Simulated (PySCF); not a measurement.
C3H7Cl2FSi (SMILES F[C@H](Cl)[SiH2]CCCl)

| atom | x (Å) | y (Å) | z (Å) |
| --- | --- | --- | --- |
| F | 2.8945 | 1.6318 | 0.7313 |
| C | 2.1599 | 0.4839 | 0.6764 |
| Cl | 2.7749 | -0.5010 | -0.6801 |
| Si | 0.2964 | 0.8832 | 0.3495 |
| C | -0.6097 | -0.7847 | 0.5222 |
| C | -1.9630 | -0.7425 | -0.1570 |
| Cl | -2.8296 | 0.7376 | 0.3247 |
| H | 2.3861 | -0.0697 | 1.5917 |
| H | 0.2179 | 1.4067 | -1.0114 |
| H | -0.0910 | 1.8580 | 1.3680 |
| H | -0.7463 | -1.0185 | 1.5790 |
| H | -0.0320 | -1.6011 | 0.0865 |
| H | -1.8619 | -0.6983 | -1.2407 |
| H | -2.5969 | -1.5860 | 0.1177 |

Geometry: GFN2-xTB.

Theory: B3LYP/def2-SVPD, SCF density, gas phase in PySCF 2.14.0.

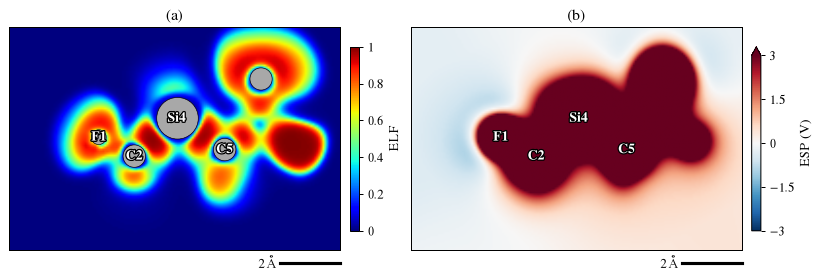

Figure 1. (a) ELF; (b) electrostatic potential on the plane of atoms C2, Si4 and C5. Grey discs cover the atomic cores in the ELF map.

What does the map show?

- Atoms in the plane: F, C and Si.
- C–F (1.36 Å): the ELF peaks at about 0.85 between the atoms: a shared but strongly polarised pair.
- C–Si (1.91 Å): the ELF peaks at about 0.95 between the atoms: localised, covalent bonding.
- The ELF also peaks beside F1 and Cl7, away from the bonds: lone-pair regions.
- In this plane, outside the dense part of the molecule, the potential is most negative (−0.9 V) near F1.

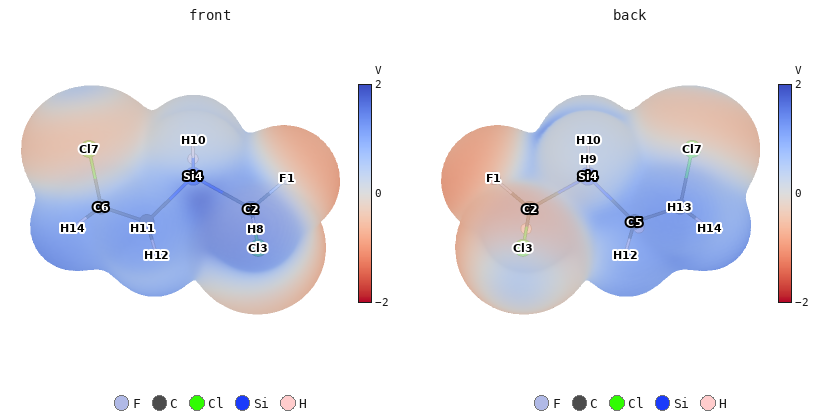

Figure 2. The electrostatic potential painted on the density surface at 0.002 e/bohr³, seen from the front and from behind; red is negative and blue positive.

Which sites attract a positive test charge, and which a negative one?

A positive charge is drawn to the negative regions and a negative charge to the positive ones. The most negative region (about −0.9 V) lies over F1, the most positive (about +1.5 V) over Si4. Cl3 shows a σ-hole: about +0.4 V at the tip opposite its bond, against about −0.2 V on its flanks. Cl7 shows a σ-hole: about +0.4 V at the tip opposite its bond, against about −0.3 V on its flanks.

Timing: the TDDFT B3LYP/def2-SVPD run behind this (14 atoms in its input) took 88 s of wall time on one thread of Arm Neoverse N1, with a peak memory of 0.83 GiB. The host was shared, so the time is rough.
